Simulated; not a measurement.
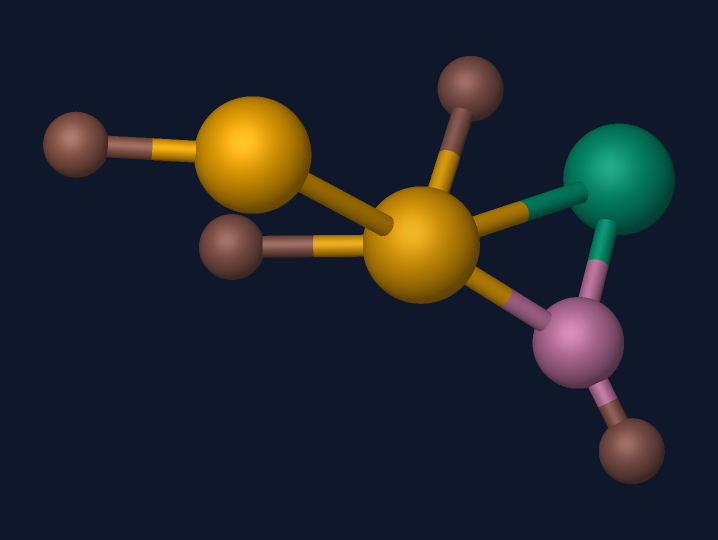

The picture shows a molecular structure as a ball-and-stick model. Every bond is drawn as one stick, whatever its order. Colours: carbon pink, silicon teal, aluminium orange, hydrogen brown.

The geometry was computed by an optimisation with PBE-D4/def2-SVP. No frequency run is at hand to confirm it as a minimum.

Identify the structure.

It has 8 atoms: 1 carbon, 4 hydrogen, 2 aluminium and 1 silicon (CH₄Al₂Si). The point group is C1. Coordination, clear cases only: 1 Al bent.

The calculation behind this (8 atoms in its input) took 19 s of wall time on 2 threads of AMD EPYC 7R13. The host was shared, so the time is rough. The program was a development build.
